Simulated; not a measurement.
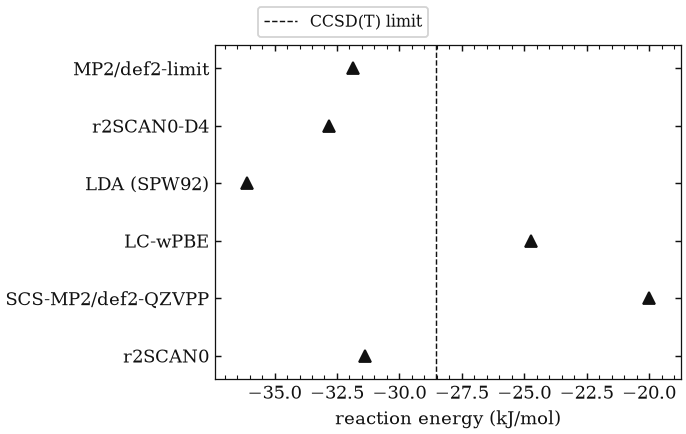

Electronic reaction energy of CH₅OSb ([CH3][SbH][OH]) + SiH₄ ([SiH4]) → CH₇SbSi ([CH3][SbH][SiH3]) + H₂O (O) (SMILES in brackets) at several levels (functionals in def2-TZVPP unless a basis is named), isolated molecules at PBE0-D4 triple-zeta geometries, minima by their frequencies, no zero-point or thermal terms. The line is frozen-core CCSD(T) at the basis limit (MP2 extrapolated from triple and quadruple zeta, plus CCSD(T) less MP2 in a smaller set). No dispersion term is added to LC-wPBE and r2SCAN0. The distance of SCS-MP2/def2-QZVPP to the limit includes basis error. Core potentials past Kr.

> Which level comes closest to the line (CCSD(T) limit), and which misses most?

Closest r2SCAN0 (−31.4 kJ/mol), against −28.5 kJ/mol; farthest SCS-MP2/def2-QZVPP (−20.0 kJ/mol).

> What range do the values span, the line included?

From −36.1 kJ/mol (LDA (SPW92)) to −20.0 kJ/mol (SCS-MP2/def2-QZVPP).

Known limits of this run: outer-core shells are correlated without core-valence functions, which makes the correlated values less sure; spin-orbit coupling is left out, and with Sb it can shift these values.
